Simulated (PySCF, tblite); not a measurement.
# C₆H₅Cl₂F, a complex of two parts: infrared bands, NMR shifts, interaction energy and core binding energies, part 2 of 4

tblite 0.8.0 and PySCF 2.14.0. Atoms count from 0, parts from 1. The steps go on from the part before.

## 5. Counterpoise and decomposition: PBE0-D3(BJ)/def2-SVPD

What the job is given:

```
{"job": {"kind": "inter", "xc": "PBE0", "basis": "def2-SVPD", "disp": "d3bj", "pairs": false}, "charge": 0, "multiplicity": 1, "parts": [{"atoms": "0-11", "charge": 0, "multiplicity": 1}, {"atoms": "12-13", "charge": 0, "multiplicity": 1}]}
Cl     3.024554     0.562465     0.081729
C      1.314839     0.329177     0.027056
C      0.470500     1.395424     0.319837
C     -0.906214     1.197847     0.291282
C     -1.428220    -0.042245    -0.041863
C     -0.575577    -1.089208    -0.344580
C      0.798661    -0.910365    -0.310401
H      0.887114     2.347373     0.610857
H     -1.565107     2.015348     0.540628
H     -2.496617    -0.188130    -0.066878
H     -0.977320    -2.055780    -0.606605
H      1.465558    -1.726878    -0.537309
Cl    -0.084768     2.180212    -2.085869
F     -0.161661     2.825015    -3.684112
```

Level: PBE0-D3(BJ)/def2-SVPD interaction energy, counterpoise and uncorrected, gas phase.

Standard output:

```text
part 1, own basis, geometry of the cluster
coarse grid: 11240 points
cycle   1  E = -691.0166489603  dE =  1.152e+00  |g| = 3.211e-01  |ddm| = 1.275e+01
cycle   2  E = -691.0045576099  dE =  1.209e-02  |g| = 3.979e-01  |ddm| = 2.551e+00
cycle   3  E = -691.0437461880  dE = -3.919e-02  |g| = 8.209e-02  |ddm| = 1.180e+00
cycle   4  E = -691.0454861267  dE = -1.740e-03  |g| = 3.214e-02  |ddm| = 4.331e-01
cycle   5  E = -691.0457538767  dE = -2.677e-04  |g| = 8.892e-03  |ddm| = 1.552e-01
cycle   6  E = -691.0457748172  dE = -2.094e-05  |g| = 1.101e-03  |ddm| = 4.187e-02
cycle   7  E = -691.0457750841  dE = -2.669e-07  |g| = 4.025e-04  |ddm| = 6.749e-03
final grid: 105856 points
cycle   8  E = -691.1257339406  dE = -2.148e-05  |g| = 6.320e-03  |ddm| = 1.780e-01
cycle   9  E = -691.1257301073  dE =  3.833e-06  |g| = 7.427e-03  |ddm| = 5.652e-02
cycle  10  E = -691.1257451744  dE = -1.507e-05  |g| = 7.648e-04  |ddm| = 3.275e-02
cycle  11  E = -691.1257453092  dE = -1.348e-07  |g| = 2.314e-04  |ddm| = 3.398e-03
cycle  12  E = -691.1257453214  dE = -1.216e-08  |g| = 8.277e-05  |ddm| = 9.980e-04
cycle  13  E = -691.1257453233  dE = -1.972e-09  |g| = 1.710e-05  |ddm| = 3.611e-04
cycle  14  E = -691.1257453234  dE = -7.276e-11  |g| = 7.247e-06  |ddm| = 7.788e-05
converged SCF energy = -691.1257453234

part 2, own basis, geometry of the cluster
coarse grid: 2712 points
cycle   1  E = -559.4165578381  dE =  3.696e-02  |g| = 3.062e-01  |ddm| = 1.412e+00
cycle   2  E = -559.3692487804  dE =  4.731e-02  |g| = 5.866e-01  |ddm| = 5.625e-01
cycle   3  E = -559.4347965324  dE = -6.555e-02  |g| = 6.130e-02  |ddm| = 3.847e-01
cycle   4  E = -559.4354739588  dE = -6.774e-04  |g| = 1.053e-02  |ddm| = 4.615e-02
cycle   5  E = -559.4354995198  dE = -2.556e-05  |g| = 1.701e-03  |ddm| = 9.993e-03
cycle   6  E = -559.4355003360  dE = -8.162e-07  |g| = 2.420e-04  |ddm| = 1.765e-03
final grid: 23352 points
cycle   7  E = -559.4915153869  dE = -2.861e-06  |g| = 1.792e-03  |ddm| = 6.185e-03
cycle   8  E = -559.4915136795  dE =  1.707e-06  |g| = 3.496e-03  |ddm| = 4.053e-03
cycle   9  E = -559.4915161505  dE = -2.471e-06  |g| = 3.345e-04  |ddm| = 2.323e-03
cycle  10  E = -559.4915161714  dE = -2.096e-08  |g| = 1.561e-05  |ddm| = 3.381e-04
cycle  11  E = -559.4915161715  dE = -8.549e-11  |g| = 6.047e-06  |ddm| = 2.367e-05
converged SCF energy = -559.4915161715

part 1, own basis, relaxed alone
coarse grid: 11240 points
cycle   1  E = -691.0163786528  dE =  1.166e+00  |g| = 3.231e-01  |ddm| = 1.296e+01
cycle   2  E = -691.0046080442  dE =  1.177e-02  |g| = 3.982e-01  |ddm| = 2.618e+00
cycle   3  E = -691.0437979003  dE = -3.919e-02  |g| = 8.201e-02  |ddm| = 1.193e+00
cycle   4  E = -691.0455301018  dE = -1.732e-03  |g| = 3.219e-02  |ddm| = 4.396e-01
cycle   5  E = -691.0457986625  dE = -2.686e-04  |g| = 8.866e-03  |ddm| = 1.572e-01
cycle   6  E = -691.0458195134  dE = -2.085e-05  |g| = 1.080e-03  |ddm| = 4.243e-02
cycle   7  E = -691.0458197733  dE = -2.599e-07  |g| = 3.705e-04  |ddm| = 6.716e-03
final grid: 105856 points
cycle   8  E = -691.1257147918  dE = -2.307e-05  |g| = 6.296e-03  |ddm| = 2.140e-01
cycle   9  E = -691.1257109581  dE =  3.834e-06  |g| = 7.412e-03  |ddm| = 5.671e-02
cycle  10  E = -691.1257259275  dE = -1.497e-05  |g| = 7.701e-04  |ddm| = 3.268e-02
cycle  11  E = -691.1257260643  dE = -1.368e-07  |g| = 2.306e-04  |ddm| = 3.427e-03
cycle  12  E = -691.1257260762  dE = -1.192e-08  |g| = 8.550e-05  |ddm| = 1.032e-03
cycle  13  E = -691.1257260783  dE = -2.091e-09  |g| = 1.811e-05  |ddm| = 3.861e-04
cycle  14  E = -691.1257260784  dE = -8.083e-11  |g| = 7.358e-06  |ddm| = 8.352e-05
converged SCF energy = -691.1257260784

part 2, own basis, relaxed alone
coarse grid: 2712 points
cycle   1  E = -559.4204314007  dE =  7.551e-02  |g| = 2.953e-01  |ddm| = 1.426e+00
cycle   2  E = -559.3887102548  dE =  3.172e-02  |g| = 5.089e-01  |ddm| = 4.986e-01
cycle   3  E = -559.4364299911  dE = -4.772e-02  |g| = 6.759e-02  |ddm| = 3.395e-01
cycle   4  E = -559.4372562732  dE = -8.263e-04  |g| = 9.719e-03  |ddm| = 4.783e-02
cycle   5  E = -559.4372786012  dE = -2.233e-05  |g| = 1.633e-03  |ddm| = 9.645e-03
cycle   6  E = -559.4372793493  dE = -7.481e-07  |g| = 1.787e-04  |ddm| = 1.690e-03
final grid: 23352 points
cycle   7  E = -559.4938462238  dE = -2.605e-06  |g| = 2.063e-03  |ddm| = 6.150e-03
cycle   8  E = -559.4938442687  dE =  1.955e-06  |g| = 3.853e-03  |ddm| = 4.409e-03
cycle   9  E = -559.4938471818  dE = -2.913e-06  |g| = 3.370e-04  |ddm| = 2.520e-03
cycle  10  E = -559.4938472031  dE = -2.131e-08  |g| = 1.914e-05  |ddm| = 3.507e-04
cycle  11  E = -559.4938472032  dE = -5.969e-11  |g| = 5.374e-06  |ddm| = 1.621e-05
converged SCF energy = -559.4938472032

cluster
final grid: 129208 points
cycle   1  E = -1250.6237264478  dE = -2.548e-02  |g| = 8.147e-02  |ddm| = 5.717e+00
cycle   2  E = -1250.6235143745  dE =  2.121e-04  |g| = 9.519e-02  |ddm| = 7.524e-01
cycle   3  E = -1250.6257430442  dE = -2.229e-03  |g| = 2.215e-02  |ddm| = 3.873e-01
cycle   4  E = -1250.6258631359  dE = -1.201e-04  |g| = 5.951e-03  |ddm| = 8.792e-02
cycle   5  E = -1250.6258730026  dE = -9.867e-06  |g| = 2.456e-03  |ddm| = 2.742e-02
cycle   6  E = -1250.6258740189  dE = -1.016e-06  |g| = 1.210e-03  |ddm| = 8.096e-03
cycle   7  E = -1250.6258743608  dE = -3.419e-07  |g| = 2.936e-04  |ddm| = 4.449e-03
cycle   8  E = -1250.6258743818  dE = -2.104e-08  |g| = 7.141e-05  |ddm| = 1.284e-03
cycle   9  E = -1250.6258743834  dE = -1.588e-09  |g| = 2.215e-05  |ddm| = 4.272e-04
cycle  10  E = -1250.6258743836  dE = -1.223e-10  |g| = 1.007e-05  |ddm| = 1.220e-04
converged SCF energy = -1250.6258743836

part 1 in the basis of the cluster
final grid: 129208 points
cycle   1  E = -691.1271758253  dE = -1.428e-03  |g| = 3.350e-03  |ddm| = 3.242e+00
cycle   2  E = -691.1271812528  dE = -5.428e-06  |g| = 1.624e-03  |ddm| = 1.536e-01
cycle   3  E = -691.1271813754  dE = -1.226e-07  |g| = 1.468e-03  |ddm| = 1.713e-02
cycle   4  E = -691.1271819451  dE = -5.697e-07  |g| = 3.762e-04  |ddm| = 6.886e-03
cycle   5  E = -691.1271819823  dE = -3.716e-08  |g| = 7.416e-05  |ddm| = 1.491e-03
cycle   6  E = -691.1271819838  dE = -1.534e-09  |g| = 1.718e-05  |ddm| = 2.558e-04
cycle   7  E = -691.1271819839  dE = -8.015e-11  |g| = 7.036e-06  |ddm| = 1.150e-04
converged SCF energy = -691.1271819839

part 2 in the basis of the cluster
final grid: 129208 points
cycle   1  E = -559.4931038464  dE = -1.587e-03  |g| = 2.567e-03  |ddm| = 1.679e+00
cycle   2  E = -559.4931046164  dE = -7.700e-07  |g| = 2.260e-03  |ddm| = 5.050e-02
cycle   3  E = -559.4931051851  dE = -5.687e-07  |g| = 1.484e-03  |ddm| = 3.656e-03
cycle   4  E = -559.4931055821  dE = -3.970e-07  |g| = 2.150e-04  |ddm| = 1.634e-03
cycle   5  E = -559.4931055929  dE = -1.076e-08  |g| = 1.742e-05  |ddm| = 3.244e-04
cycle   6  E = -559.4931055930  dE = -7.481e-11  |g| = 2.976e-06  |ddm| = 5.503e-05
converged SCF energy = -559.4931055930

Interaction energy (kcal/mol)
  counterpoise       -5.816
  uncorrected        -7.712
  dispersion part    -2.310
  deformation         1.454
  binding            -4.362

Decomposition of the uncorrected value (kcal/mol)
  electrostatic     -12.951
  Pauli              24.885
  orbital           -17.337
  dispersion         -2.310

Charge of each part in the cluster: 0.107 -0.107
```

Run time: 72 s. Hardware: 1 thread of Arm Neoverse V1, shared host; peak memory 0.67 GiB.

Contacts at this geometry (a selection, picked against the atoms' radii; other short pairs can be missing):

| atoms | distance (Å) | kind (by distance and angle) | angle (°) |
| --- | --- | --- | --- |
| C2···Cl12 | 2.59 | inside the van der Waals sum | – |

The decomposition goes in steps from the parts' own densities: electrostatics between them unchanged, then the rise on making their orbitals orthogonal (called Pauli here; it holds the exchange-correlation between the parts too, so it can be small or negative at long range), then orbital relaxation, then the dispersion term. Charges of the parts share the cluster's density out in proportion to the parts' own densities.

The SCF energies in the log hold no dispersion term; the tabulated energies do.

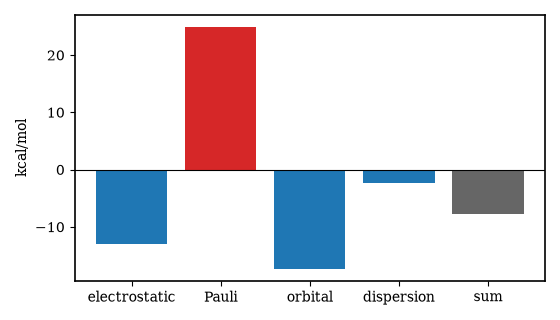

The terms of the uncorrected interaction energy.

The parts:

| part | SMILES | deformation (kcal/mol) | HOMO alone (eV) | charge in the cluster (e) |
| --- | --- | --- | --- | --- |
| 1 | Clc1ccccc1 | -0.01 | -7.23 | 0.107 |
| 2 | FCl | 1.46 | -9.79 | -0.107 |

## 6. Core holes by ΔSCF: SCAN, X2C

Same as in step 5 but for these lines:

```diff
@@ -1,2 +1,2 @@
-{"job": {"kind": "inter", "xc": "PBE0", "basis": "def2-SVPD", "disp": "d3bj", "pairs": false}, "charge": 0, "multiplicity": 1, "parts": [{"atoms": "0-11", "charge": 0, "multiplicity": 1}, {"atoms": "12-13", "charge": 0, "multiplicity": 1}]}
+{"job": {"kind": "xps", "holes": 3}, "charge": 0, "multiplicity": 1, "parts": [{"atoms": "0-11", "charge": 0, "multiplicity": 1}, {"atoms": "12-13", "charge": 0, "multiplicity": 1}]}
 Cl     3.024554     0.562465     0.081729
```

With the program's defaults for keys left out, this is: delta-SCF UKS SCAN, pcX-2 on the ionised atom, pcseg-1 elsewhere, spin-free X2C.

Standard output:

```text
ground state, core basis on atom 1 (C), 190 functions
  cycle   1  E = -1254.30542681  |g| = 5.26e-01
  cycle   2  E = -1254.14231146  |g| = 1.03e+00
  cycle   3  E = -1254.35161205  |g| = 2.62e-01
  cycle   4  E = -1254.36663757  |g| = 7.45e-02
  cycle   5  E = -1254.36799959  |g| = 2.65e-02
  cycle   6  E = -1254.36817823  |g| = 1.37e-02
  cycle   7  E = -1254.36822845  |g| = 4.44e-03
  cycle   8  E = -1254.36823348  |g| = 7.62e-04
  cycle   9  E = -1254.36823397  |g| = 4.40e-04
  E(ground) = -1254.37960083 Eh
hole in C 1s of atom 1
  cycle   1  E = -1243.03005611  |g| = 1.53e+00
  cycle   2  E = -1237.10016025  |g| = 3.43e+00
  cycle   3  E = -1241.18281709  |g| = 1.59e+00
  cycle   4  E = -1241.46916424  |g| = 1.38e+00
  cycle   5  E = -1243.57925225  |g| = 3.22e-01
  cycle   6  E = -1243.58231601  |g| = 3.28e-01
  cycle   7  E = -1243.62734751  |g| = 8.80e-02
  cycle   8  E = -1243.63079322  |g| = 4.26e-02
  cycle   9  E = -1243.63174262  |g| = 2.06e-02
  cycle  10  E = -1243.63203217  |g| = 1.14e-02
  cycle  11  E = -1243.63220225  |g| = 7.67e-03
  cycle  12  E = -1243.63234274  |g| = 4.99e-03
  cycle  13  E = -1243.63243273  |g| = 4.78e-03
  cycle  14  E = -1243.63249336  |g| = 3.02e-03
  cycle  15  E = -1243.63252201  |g| = 1.25e-03
  cycle  16  E = -1243.63252417  |g| = 6.16e-04
  cycle  17  E = -1243.63252470  |g| = 4.14e-04
  E(ion) = -1243.64010860 Eh   <S^2> = 0.8392   hole on atom = 1.000   binding energy = 292.236 eV
ground state, core basis on atom 2 (C), 190 functions
  cycle   1  E = -1254.36682801  |g| = 5.96e-02
  cycle   2  E = -1254.36667924  |g| = 3.44e-02
  cycle   3  E = -1254.36670292  |g| = 3.29e-02
  cycle   4  E = -1254.36692609  |g| = 1.22e-02
  cycle   5  E = -1254.36695803  |g| = 1.45e-03
  cycle   6  E = -1254.36695890  |g| = 5.44e-04
  cycle   7  E = -1254.36695909  |g| = 2.38e-04
  E(ground) = -1254.37856581 Eh
hole in C 1s of atom 2
  cycle   1  E = -1243.07336973  |g| = 1.52e+00
  cycle   2  E = -1241.68966734  |g| = 2.20e+00
  cycle   3  E = -1243.42928531  |g| = 6.79e-01
  cycle   4  E = -1243.51129734  |g| = 5.82e-01
  cycle   5  E = -1243.65864506  |g| = 1.69e-01
  cycle   6  E = -1243.66875463  |g| = 7.64e-02
  cycle   7  E = -1243.67123772  |g| = 1.98e-02
  cycle   8  E = -1243.67146722  |g| = 1.03e-02
  cycle   9  E = -1243.67156199  |g| = 5.31e-03
  cycle  10  E = -1243.67160939  |g| = 4.41e-03
  cycle  11  E = -1243.67165732  |g| = 3.87e-03
  cycle  12  E = -1243.67172181  |g| = 2.99e-03
  cycle  13  E = -1243.67180016  |g| = 2.28e-03
  cycle  14  E = -1243.67183351  |g| = 1.67e-03
  cycle  15  E = -1243.67184153  |g| = 1.10e-03
  cycle  16  E = -1243.67184348  |g| = 1.26e-03
  cycle  17  E = -1243.67184486  |g| = 6.93e-04
  cycle  18  E = -1243.67184610  |g| = 3.31e-04
  E(ion) = -1243.68243695 Eh   <S^2> = 0.8112   hole on atom = 1.000   binding energy = 291.056 eV
ground state, core basis on atom 12 (Cl), 201 functions
  cycle   1  E = -1254.54875029  |g| = 4.87e-01
  cycle   2  E = -1254.54851543  |g| = 6.87e-02
  cycle   3  E = -1254.54632654  |g| = 1.21e-01
  cycle   4  E = -1254.54891517  |g| = 3.54e-02
  cycle   5  E = -1254.54915444  |g| = 8.00e-03
  cycle   6  E = -1254.54917315  |g| = 1.47e-03
  cycle   7  E = -1254.54917030  |g| = 3.15e-04
  E(ground) = -1254.55152874 Eh
hole in Cl 2p of atom 12
  cycle   1  E = -1246.42552444  |g| = 1.70e+00
  cycle   2  E = -1245.70232826  |g| = 1.60e+00
  cycle   3  E = -1244.92420075  |g| = 2.06e+00
  cycle   4  E = -1246.76228165  |g| = 4.53e-01
  cycle   5  E = -1246.60207209  |g| = 6.01e-01
  cycle   6  E = -1246.81122259  |g| = 4.53e-01
  cycle   7  E = -1246.91649420  |g| = 1.13e-01
  cycle   8  E = -1246.90860305  |g| = 1.60e-01
  cycle   9  E = -1246.92264307  |g| = 8.73e-02
  cycle  10  E = -1246.92331713  |g| = 8.55e-02
  cycle  11  E = -1246.92446234  |g| = 7.97e-02
  cycle  12  E = -1246.92313239  |g| = 8.54e-02
  cycle  13  E = -1246.92076474  |g| = 9.87e-02
  cycle  14  E = -1246.91997982  |g| = 1.04e-01
  cycle  15  E = -1246.92133954  |g| = 9.99e-02
  cycle  16  E = -1246.91792242  |g| = 1.14e-01
  cycle  17  E = -1246.91379296  |g| = 1.33e-01
  cycle  18  E = -1246.91818777  |g| = 1.14e-01
  cycle  19  E = -1246.92899769  |g| = 3.53e-02
  cycle  20  E = -1246.92701516  |g| = 5.90e-02
  cycle  21  E = -1246.92620176  |g| = 7.00e-02
  cycle  22  E = -1246.92755528  |g| = 6.77e-02
  cycle  23  E = -1246.93023704  |g| = 3.69e-02
  cycle  24  E = -1246.93154052  |g| = 1.73e-02
  cycle  25  E = -1246.93195071  |g| = 1.64e-02
  cycle  26  E = -1246.93212384  |g| = 1.11e-02
  cycle  27  E = -1246.93215132  |g| = 1.22e-02
  cycle  28  E = -1246.93228744  |g| = 4.08e-03
  cycle  29  E = -1246.93231352  |g| = 2.85e-03
  cycle  30  E = -1246.93232240  |g| = 3.03e-03
  cycle  31  E = -1246.93233294  |g| = 1.48e-03
  cycle  32  E = -1246.93233601  |g| = 9.04e-04
  cycle  33  E = -1246.93233614  |g| = 7.49e-04
  cycle  34  E = -1246.93233616  |g| = 4.89e-04
  E(ion) = -1246.93926346 Eh   <S^2> = 1.2968   hole on atom = 1.001   binding energy = 207.140 eV
  2p3/2 = 206.457 eV   2p1/2 = 208.118 eV

== part 1 alone, relaxed ==
ground state, core basis on atom 1 (C), 158 functions
  cycle   1  E = -693.03024844  |g| = 4.25e-01
  cycle   2  E = -692.99526409  |g| = 5.51e-01
  cycle   3  E = -693.07471899  |g| = 1.33e-01
  cycle   4  E = -693.07930195  |g| = 5.78e-02
  cycle   5  E = -693.08020223  |g| = 1.60e-02
  cycle   6  E = -693.08027584  |g| = 2.98e-03
  cycle   7  E = -693.08027993  |g| = 5.68e-04
  cycle   8  E = -693.08027729  |g| = 4.39e-04
  E(ground) = -693.09387102 Eh
hole in C 1s of atom 1
  cycle   1  E = -681.76489900  |g| = 1.53e+00
  cycle   2  E = -680.03711472  |g| = 2.40e+00
  cycle   3  E = -682.14514994  |g| = 6.17e-01
  cycle   4  E = -682.21298060  |g| = 4.88e-01
  cycle   5  E = -682.35124107  |g| = 1.27e-01
  cycle   6  E = -682.35902708  |g| = 2.74e-02
  cycle   7  E = -682.35950850  |g| = 1.39e-02
  cycle   8  E = -682.35970519  |g| = 8.00e-03
  cycle   9  E = -682.35985061  |g| = 6.61e-03
  cycle  10  E = -682.36004305  |g| = 5.79e-03
  cycle  11  E = -682.36021729  |g| = 5.98e-03
  cycle  12  E = -682.36031431  |g| = 2.88e-03
  cycle  13  E = -682.36031548  |g| = 1.23e-03
  cycle  14  E = -682.36032046  |g| = 8.58e-04
  cycle  15  E = -682.36031958  |g| = 5.17e-04
  cycle  16  E = -682.36032062  |g| = 3.97e-04
  E(ion) = -682.36918753 Eh   <S^2> = 0.8418   hole on atom = 1.000   binding energy = 291.834 eV
ground state, core basis on atom 2 (C), 158 functions
  cycle   1  E = -693.07843813  |g| = 5.90e-02
  cycle   2  E = -693.07830789  |g| = 3.17e-02
  cycle   3  E = -693.07834165  |g| = 2.89e-02
  cycle   4  E = -693.07854215  |g| = 2.86e-03
  cycle   5  E = -693.07854569  |g| = 1.06e-03
  cycle   6  E = -693.07854645  |g| = 1.92e-04
  E(ground) = -693.09228679 Eh
hole in C 1s of atom 2
  cycle   1  E = -681.81508146  |g| = 1.52e+00
  cycle   2  E = -680.63572260  |g| = 2.08e+00
  cycle   3  E = -682.21120851  |g| = 5.77e-01
  cycle   4  E = -682.28081651  |g| = 4.53e-01
  cycle   5  E = -682.39779418  |g| = 1.01e-01
  cycle   6  E = -682.40249647  |g| = 3.79e-02
  cycle   7  E = -682.40332506  |g| = 1.64e-02
  cycle   8  E = -682.40349017  |g| = 1.01e-02
  cycle   9  E = -682.40357936  |g| = 5.47e-03
  cycle  10  E = -682.40364739  |g| = 4.47e-03
  cycle  11  E = -682.40374417  |g| = 3.84e-03
  cycle  12  E = -682.40387499  |g| = 3.03e-03
  cycle  13  E = -682.40393038  |g| = 1.99e-03
  cycle  14  E = -682.40393395  |g| = 8.25e-04
  cycle  15  E = -682.40393519  |g| = 5.85e-04
  cycle  16  E = -682.40393502  |g| = 5.10e-04
  cycle  17  E = -682.40393600  |g| = 1.87e-04
  E(ion) = -682.41605207 Eh   <S^2> = 0.8152   hole on atom = 1.000   binding energy = 290.515 eV

== part 2 alone, relaxed ==
ground state, core basis on atom 0 (Cl), 74 functions
  cycle   1  E = -561.46954014  |g| = 3.28e-01
  cycle   2  E = -561.39168508  |g| = 7.13e-01
  cycle   3  E = -561.48493906  |g| = 8.39e-02
  cycle   4  E = -561.48617289  |g| = 2.24e-02
  cycle   5  E = -561.48626347  |g| = 4.40e-03
  cycle   6  E = -561.48626625  |g| = 1.04e-03
  cycle   7  E = -561.48626691  |g| = 1.97e-04
  E(ground) = -561.47299070 Eh
hole in Cl 2p of atom 0
  cycle   1  E = -553.32787047  |g| = 1.69e+00
  cycle   2  E = -553.01868385  |g| = 1.54e+00
  cycle   3  E = -553.30873009  |g| = 1.05e+00
  cycle   4  E = -553.75656235  |g| = 1.12e-01
  cycle   5  E = -553.75889015  |g| = 5.49e-02
  cycle   6  E = -553.75992789  |g| = 1.80e-02
  cycle   7  E = -553.76007696  |g| = 4.29e-03
  cycle   8  E = -553.76010281  |g| = 2.55e-03
  cycle   9  E = -553.76012674  |g| = 1.41e-03
  cycle  10  E = -553.76013701  |g| = 7.73e-04
  cycle  11  E = -553.76013897  |g| = 6.79e-04
  cycle  12  E = -553.76014602  |g| = 6.02e-04
  cycle  13  E = -553.76015526  |g| = 4.59e-04
  E(ion) = -553.75173065 Eh   <S^2> = 0.7702   hole on atom = 1.001   binding energy = 210.106 eV
  2p3/2 = 209.408 eV   2p1/2 = 211.071 eV
```

Run time: 96 s. Hardware: 1 thread of Arm Neoverse V1, shared host; peak memory 0.54 GiB.

Binding energies by hole, beside the orbital energy of the ground state; the difference holds orbital relaxation and, for a density functional, its self-interaction error:

| hole | stands for | environment | ΔSCF (eV; 2p as the shell's mean) | −ε (eV) | ⟨S²⟩ |
| --- | --- | --- | --- | --- | --- |
| C1s on C1 | C1 | carbon bonded to 2 C, Cl | 292.24 | 276.2 | 0.839 |
| C1s on C2 | C2 | carbon bonded to 2 C, H | 291.06 | 275.0 | 0.811 |
| Cl2p on Cl12 | Cl12 | chlorine bonded to F | 207.01 (doubtful) | 194.9 | 1.297 |

Doubtful: the ion did not converge, its hole moved, or its ⟨S²⟩ is well above 0.75.

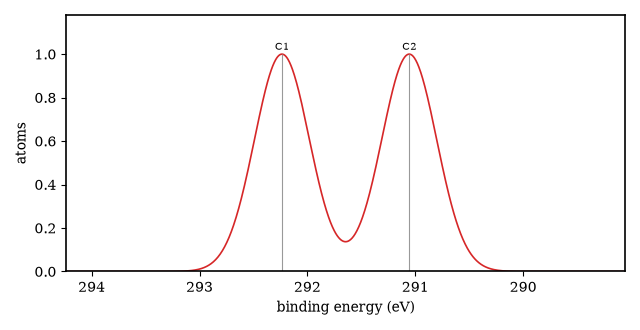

The C1s photoelectron lines, weighted by the number of atoms. Only 2 of the 6 C atoms are covered by sound results. Lines are broadened to a width of 0.60 eV (Gaussian).

What binding changes (parts relaxed alone, same level, their own basis):

| hole | alone (eV) | in the cluster | change (eV) |
| --- | --- | --- | --- |
| C1s on C1 | 291.83 | 292.24 | +0.40 |
| C1s on C2 | 290.52 | 291.06 | +0.54 |

[end of part 2 of 4]
